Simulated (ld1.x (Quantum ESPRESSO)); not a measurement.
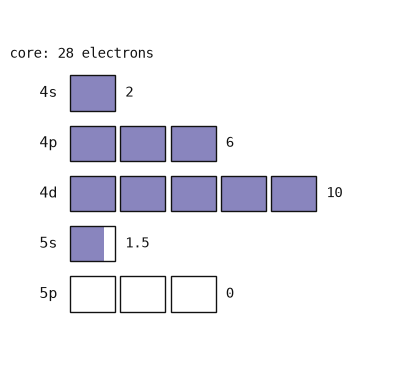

The valence shells of the reference configuration: a box for each of the 2l + 1 orbitals, shaded by the share of the shell that is filled, with the electron count at the right.

## Run report: Cd, pseudopotential generation (part 1 of 2)

Cadmium (Cd, Z = 48), core [Ar] 3d10, reference valence 4s2 4p6 4d10 5s1.5 5p0 (an ion of charge +0.5), valence charge 20. Computed at this level: PAW potential, PBEsol, scalar-relativistic, made with ld1.x (Quantum ESPRESSO) 7.5.

Input:
```
 &input
   title='Cd', zed=48., rel=1, dft='PBESOL', iswitch=3,
   config='[Kr] 4d10 5s1.5 5p0',
   nld=3, rlderiv=2.05, eminld=-10.0, emaxld=5.0, deld=0.04
 /
 &inputp
   pseudotype=3, lpaw=.true., tm=.true., lloc=-1, rcloc=1.30,
   nlcc=.true., new_core_ps=.true.,
   which_augfun='GAUSS', rmatch_augfun=0.70,
   file_pseudopw='Cd.UPF', file_wfcaegen='ae.wfc', file_wfcncgen='nc.wfc', file_beta='beta', file_chi='chi', file_wfcusgen='us.wfc'
 /
6
4S  1  0   2.00   0.00  1.20  1.45  0.0
5S  2  0   1.50   0.00  1.20  1.45  0.0
4P  2  1   6.00   0.00  1.55  1.90  0.0
5P  3  1   0.00   0.00  1.55  1.90  0.0
4D  3  2  10.00   0.00  0.75  1.00  0.0
4D  3  2   0.00  -0.40  0.75  1.00  0.0
 &test
   configts(1)='4s2 4p6 4d10 5s1.5 5p0'
 /
```

Input of the test run:
```
 &input
   title='Cd', zed=48., rel=1, dft='PBESOL', iswitch=2,
   config='[Kr] 4d10 5s1.5 5p0'
 /
 &test
   file_pseudo='Cd.UPF', nconf=8,
   configts(1)='4s2 4p6 4d10 5s1.5 5p0',
   configts(2)='4s2 4p6 4d10 5s2 5p0',
   configts(3)='4s2 4p6 4d10 5s1 5p0',
   configts(4)='4s2 4p6 4d10 5s0 5p0',
   configts(5)='4s2 4p6 4d8 5s0 5p0',
   configts(6)='4s2 4p6 4d9 5s0 5p0',
   configts(7)='4s2 4p5 4d10 5s2 5p0',
   configts(8)='4s2 4p6 4d10 5s0 5p2'
 /
```

Hardware: 1 CPU thread, shared host.

Launched with:
```bash
ld1.x < Cd.in > Cd.out
```

Log:
```
     Program LD1 v.7.5
     --------------------------- All-electron run ----------------------------

     Cd
     scalar relativistic calculation

     atomic number is 48.00
     dft =PBESOL   lsd =0 sic =0 latt =0  beta=0.20 tr2=1.0E-14
     Exchange-correlation= PBESOL
                           (   1   4  10   8   0   0   0)
     mesh =1239 r(mesh) =  99.86297 a.u. xmin = -7.00 dx = 0.01250
     1 Ry =  13.60569312 eV, c = 137.03599908

     n l     nl                  e(Ry)          e(Ha)          e(eV)
     1 0     1S 1( 2.00)     -1948.8543      -974.4271    -26515.5131
     2 0     2S 1( 2.00)      -289.6117      -144.8058     -3940.3679
     2 1     2P 1( 6.00)      -259.9438      -129.9719     -3536.7151
     3 0     3S 1( 2.00)       -54.2121       -27.1061      -737.5936
     3 1     3P 1( 6.00)       -44.4817       -22.2408      -605.2041
     4 0     4S 1( 2.00)        -8.0892        -4.0446      -110.0598
     4 1     4P 1( 6.00)        -5.2297        -2.6148       -71.1532
     3 2     3D 1(10.00)       -29.2423       -14.6211      -397.8611
     4 2     4D 1(10.00)        -1.1731        -0.5865       -15.9604
     5 0     5S 1( 1.50)        -0.6814        -0.3407        -9.2711
     5 1     5P 1( 0.00)        -0.2986        -0.1493        -4.0633

     final scf error:  9.8E-15 reached in  33 iterations

     Etot =  -11183.830392 Ry,   -5591.915196 Ha, -152163.764258 eV

     Ekin =   11636.905627 Ry,    5818.452813 Ha,  158328.166856 eV
     Encl =  -27032.111500 Ry,  -13516.055750 Ha, -367790.613538 eV
     Eh   =    4514.509154 Ry,    2257.254577 Ha,   61423.026145 eV
     Exc  =    -303.133672 Ry,    -151.566836 Ha,   -4124.343721 eV

     normalization and overlap integrals

     s(1S/1S) =  1.000000  <r> =   0.0304  <r2> =    0.0013  r(max) =   0.0196
     s(2S/2S) =  1.000000  <r> =   0.1317  <r2> =    0.0204  r(max) =   0.1112
     s(2P/2P) =  1.000000  <r> =   0.1149  <r2> =    0.0161  r(max) =   0.0888
     s(3S/3S) =  1.000000  <r> =   0.3586  <r2> =    0.1470  r(max) =   0.3259
     s(3P/3P) =  1.000000  <r> =   0.3573  <r2> =    0.1482  r(max) =   0.3178
     s(4S/4S) =  1.000000  <r> =   0.8791  <r2> =    0.8759  r(max) =   0.7916
     s(4P/4P) =  1.000000  <r> =   0.9603  <r2> =    1.0573  r(max) =   0.8427
     s(3D/3D) =  1.000000  <r> =   0.3348  <r2> =    0.1334  r(max) =   0.2668
     s(4D/4D) =  1.000000  <r> =   1.2823  <r2> =    2.0006  r(max) =   0.9790
     s(5S/5S) =  1.000000  <r> =   2.7427  <r2> =    8.6269  r(max) =   2.2906
     s(5P/5P) =  1.000000  <r> =   3.7861  <r2> =   16.7483  r(max) =   3.0156

     ------------------------ End of All-electron run ------------------------

     --------------------- Generating PAW atomic setup --------------------

      Generating local potential from pseudized AE potential:
      Matching radius rcloc =   1.3000

      Local pseudo, rcloc= 1.289 Estimated cut-off energy=    15.09 Ry

      Computing core charge for nlcc:

       r > 0.57 : true rho core
      Core charge pseudized with two Bessel functions
      Integrated core pseudo-charge :  17.42
      Wfc-us  4S rcutus= 1.461  Estimated cut-off energy=    26.03 Ry
      Wfc-us  5S rcutus= 1.461  Estimated cut-off energy=    52.64 Ry
      Wfc-us  4P rcutus= 1.923  Estimated cut-off energy=    24.03 Ry
      Wfc-us  5P rcutus= 1.923  Estimated cut-off energy=    18.27 Ry
      Wfc-us  4D rcutus= 1.004  Estimated cut-off energy=   110.30 Ry
      Wfc-us  4D rcutus= 1.004  Estimated cut-off energy=   111.71 Ry

     Required augmentation: GAUSS   radius:    0.700000
     Message from routine us2paw:
     GAUSS augmentation functions are ususally harder than BESSEL; use BESSEL instead unless you have discontinuity in local potential

     Estimated PAW energy = -600.589094 Ryd

     The PAW screened D coefficients
    13.80847     7.48131     0.00000     0.00000     0.00000     0.00000
     7.48131     3.47853     0.00000     0.00000     0.00000     0.00000
     0.00000     0.00000    -2.77981    -0.51290     0.00000     0.00000
     0.00000     0.00000    -0.51290     0.07721     0.00000     0.00000
     0.00000     0.00000     0.00000     0.00000    -0.30227    -0.26185
     0.00000     0.00000     0.00000     0.00000    -0.26185    -0.22672

     The PAW descreened D coefficients (US)
    -0.58860    -2.48749     0.00000     0.00000     0.00000     0.00000
    -2.48749    -2.11680     0.00000     0.00000     0.00000     0.00000
     0.00000     0.00000    17.00991     4.30014     0.00000     0.00000
     0.00000     0.00000     4.30014     0.62762     0.00000     0.00000
     0.00000     0.00000     0.00000     0.00000    -0.31114    -0.27208
     0.00000     0.00000     0.00000     0.00000    -0.27208    -0.23703

     ------------------- End of pseudopotential generation -------------------

     --------------------------- All-electron run ----------------------------

     Cd
     scalar relativistic calculation

     atomic number is 48.00
     dft = SLA  PW   PSX  PSC   lsd =0 sic =0 latt =0  beta=0.20 tr2=1.0E-14
     Exchange-correlation=  SLA  PW   PSX  PSC
                           (   1   4  10   8   0   0   0)
     mesh =1239 r(mesh) =  99.86297 a.u. xmin = -7.00 dx = 0.01250
     1 Ry =  13.60569312 eV, c = 137.03599908

     n l     nl                  e(Ry)          e(Ha)          e(eV)
     1 0     1S 1( 2.00)     -1948.8543      -974.4271    -26515.5131
     2 0     2S 1( 2.00)      -289.6117      -144.8058     -3940.3679
     2 1     2P 1( 6.00)      -259.9438      -129.9719     -3536.7151
     3 0     3S 1( 2.00)       -54.2121       -27.1061      -737.5936
     3 1     3P 1( 6.00)       -44.4817       -22.2408      -605.2041
     4 0     4S 1( 2.00)        -8.0892        -4.0446      -110.0598
     4 1     4P 1( 6.00)        -5.2297        -2.6148       -71.1532
     3 2     3D 1(10.00)       -29.2423       -14.6211      -397.8611
     4 2     4D 1(10.00)        -1.1731        -0.5865       -15.9604
     5 0     5S 1( 1.50)        -0.6814        -0.3407        -9.2711
     5 1     5P 1( 0.00)        -0.2986        -0.1493        -4.0633

     final scf error:  9.8E-15 reached in  33 iterations

     Etot =  -11183.830392 Ry,   -5591.915196 Ha, -152163.764258 eV

     Ekin =   11636.905627 Ry,    5818.452813 Ha,  158328.166856 eV
     Encl =  -27032.111500 Ry,  -13516.055750 Ha, -367790.613538 eV
     Eh   =    4514.509154 Ry,    2257.254577 Ha,   61423.026145 eV
     Exc  =    -303.133672 Ry,    -151.566836 Ha,   -4124.343721 eV

     normalization and overlap integrals

     s(1S/1S) =  1.000000  <r> =   0.0304  <r2> =    0.0013  r(max) =   0.0196
     s(2S/2S) =  1.000000  <r> =   0.1317  <r2> =    0.0204  r(max) =   0.1112
     s(2P/2P) =  1.000000  <r> =   0.1149  <r2> =    0.0161  r(max) =   0.0888
     s(3S/3S) =  1.000000  <r> =   0.3586  <r2> =    0.1470  r(max) =   0.3259
     s(3P/3P) =  1.000000  <r> =   0.3573  <r2> =    0.1482  r(max) =   0.3178
     s(4S/4S) =  1.000000  <r> =   0.8791  <r2> =    0.8759  r(max) =   0.7916
     s(4P/4P) =  1.000000  <r> =   0.9603  <r2> =    1.0573  r(max) =   0.8427
     s(3D/3D) =  1.000000  <r> =   0.3348  <r2> =    0.1334  r(max) =   0.2668
     s(4D/4D) =  1.000000  <r> =   1.2823  <r2> =    2.0006  r(max) =   0.9790
     s(5S/5S) =  1.000000  <r> =   2.7427  <r2> =    8.6269  r(max) =   2.2906
     s(5P/5P) =  1.000000  <r> =   3.7861  <r2> =   16.7483  r(max) =   3.0156

     ------------------------ End of All-electron run ------------------------

     Computing logarithmic derivative in   2.05972
     Computing logarithmic derivative in   2.05972
     Computing the partial wave expansion
     R is outside the sphere for l=    0 j= 0.00
     R is outside the sphere for l=    0 j= 0.00
     R is outside the sphere for l=    1 j= 0.00
     R is outside the sphere for l=    1 j= 0.00
     R is outside the sphere for l=    2 j= 0.00
     R is outside the sphere for l=    2 j= 0.00

     ---------------------- Testing the pseudopotential ----------------------

     Cd
     scalar relativistic calculation

     atomic number is 48.00   valence charge is 20.00
     dft = SLA  PW   PSX  PSC   lsd =0 sic =0 latt =0  beta=0.20 tr2=1.0E-14
     mesh =1239 r(mesh) =  99.86297 xmin = -7.00 dx = 0.01250

     n l     nl             e AE (Ry)        e PS (Ry)    De AE-PS (Ry)
     1 0     4S   1( 2.00)       -8.08925       -8.08920       -0.00004
     2 1     4P   1( 6.00)       -5.22967       -5.22958       -0.00008
     3 2     4D   1(10.00)       -1.17307       -1.17305       -0.00002
     2 0     5S   1( 1.50)       -0.68142       -0.68141       -0.00001
     3 1     5P   1( 0.00)       -0.29864       -0.29864       -0.00001

     eps = 2.3E-15  iter = 10

     Etot =  -11183.830392 Ry,   -5591.915196 Ha, -152163.764258 eV
     Etotps =  -600.589176 Ry,    -300.294588 Ha,   -8171.432019 eV

     Ekin =     445.397377 Ry,     222.698688 Ha,    6059.940028 eV
     Encl =   -1027.959937 Ry,    -513.979969 Ha,  -13986.107451 eV
     Ehrt =     285.107381 Ry,     142.553691 Ha,    3879.083538 eV
     Ecxc =    -303.133997 Ry,    -151.566998 Ha,   -4124.348134 eV
     (Ecc =     -85.440066 Ry,     -42.720033 Ha,   -1162.471314 eV)

     ---------------------- End of pseudopotential test ----------------------
```

Output of the test run (extracts):
```
     ---------------------- Testing the pseudopotential ----------------------

     Cd
     scalar relativistic calculation

     atomic number is 48.00   valence charge is 20.00
     dft =SLA  PW   PSX  PSC   lsd =0 sic =0 latt =0  beta=0.20 tr2=1.0E-14
     mesh =1239 r(mesh) =  99.86297 xmin = -7.00 dx = 0.01250

     n l     nl             e AE (Ry)        e PS (Ry)    De AE-PS (Ry)
     1 0     4S   1( 2.00)       -8.08925       -8.08920       -0.00004
     2 1     4P   1( 6.00)       -5.22967       -5.22958       -0.00008
     3 2     4D   1(10.00)       -1.17307       -1.17305       -0.00002
     2 0     5S   1( 1.50)       -0.68142       -0.68141       -0.00001
     3 1     5P   1( 0.00)       -0.29864       -0.29864       -0.00001

     eps = 2.2E-15  iter =  9

     Etot =  -11183.830392 Ry,   -5591.915196 Ha, -152163.764258 eV
     Etotps =  -600.589176 Ry,    -300.294588 Ha,   -8171.432017 eV

     Ekin =     445.397387 Ry,     222.698693 Ha,    6059.940161 eV
     Encl =   -1027.959948 Ry,    -513.979974 Ha,  -13986.107599 eV
     Ehrt =     285.107383 Ry,     142.553692 Ha,    3879.083562 eV
     Ecxc =    -303.133997 Ry,    -151.566999 Ha,   -4124.348141 eV
     (Ecc =     -85.440066 Ry,     -42.720033 Ha,   -1162.471314 eV)

     ---------------------- End of pseudopotential test ----------------------

     ---------------------- Testing the pseudopotential ----------------------

     Cd
     scalar relativistic calculation

     atomic number is 48.00   valence charge is 20.00
     dft =SLA  PW   PSX  PSC   lsd =0 sic =0 latt =0  beta=0.20 tr2=1.0E-14
     mesh =1239 r(mesh) =  99.86297 xmin = -7.00 dx = 0.01250

     n l     nl             e AE (Ry)        e PS (Ry)    De AE-PS (Ry)
     1 0     4S   1( 2.00)       -7.77674       -7.77704        0.00030
     2 1     4P   1( 6.00)       -4.91654       -4.91548       -0.00106
     3 2     4D   1(10.00)       -0.86209       -0.86201       -0.00009
     2 0     5S   1( 2.00)       -0.41891       -0.41896        0.00005
     3 1     5P   1( 0.00)       -0.08400       -0.08392       -0.00007

     eps = 4.8E-15  iter = 14

     Etot =  -11184.104612 Ry,   -5592.052306 Ha, -152167.495206 eV
     Etotps =  -600.863447 Ry,    -300.431724 Ha,   -8175.163672 eV
     dEtot_ae =      -0.274220 Ry
     dEtot_ps =      -0.274272 Ry,   Delta E=       0.000052 Ry

     Ekin =     445.721026 Ry,     222.860513 Ha,    6064.343503 eV
     Encl =   -1034.493717 Ry,    -517.246858 Ha,  -14075.004051 eV
     Ehrt =     291.250540 Ry,     145.625270 Ha,    3962.665465 eV
     Ecxc =    -303.341296 Ry,    -151.670648 Ha,   -4127.168590 eV
     (Ecc =     -85.440066 Ry,     -42.720033 Ha,   -1162.471314 eV)

     ---------------------- End of pseudopotential test ----------------------

     ---------------------- Testing the pseudopotential ----------------------

     Cd
     scalar relativistic calculation

     atomic number is 48.00   valence charge is 20.00
     dft =SLA  PW   PSX  PSC   lsd =0 sic =0 latt =0  beta=0.20 tr2=1.0E-14
     mesh =1239 r(mesh) =  99.86297 xmin = -7.00 dx = 0.01250

     n l     nl             e AE (Ry)        e PS (Ry)    De AE-PS (Ry)
     1 0     4S   1( 2.00)       -8.42722       -8.42671       -0.00051
     2 1     4P   1( 6.00)       -5.56824       -5.56924        0.00100
     3 2     4D   1(10.00)       -1.50830       -1.50827       -0.00003
     2 0     5S   1( 1.00)       -0.96115       -0.96101       -0.00014
     3 1     5P   1( 0.00)       -0.53706       -0.53714        0.00008

     eps = 9.2E-15  iter = 17

     Etot =  -11183.420454 Ry,   -5591.710227 Ha, -152158.186757 eV
     Etotps =  -600.179214 Ry,    -300.089607 Ha,   -8165.854203 eV
     dEtot_ae =       0.409939 Ry
     dEtot_ps =       0.409962 Ry,   Delta E=      -0.000023 Ry

     Ekin =     444.915198 Ry,     222.457599 Ha,    6053.379654 eV
     Encl =   -1020.805841 Ry,    -510.402920 Ha,  -13888.771006 eV
     Ehrt =     278.623918 Ry,     139.311959 Ha,    3790.871529 eV
     Ecxc =    -302.912490 Ry,    -151.456245 Ha,   -4121.334380 eV
     (Ecc =     -85.440066 Ry,     -42.720033 Ha,   -1162.471314 eV)

     ---------------------- End of pseudopotential test ----------------------
```

(Continued in part 2.) Outcome of the run: generated.

Cost: the run behind this took 4.1 s (wall time) on one thread (processor not recorded).
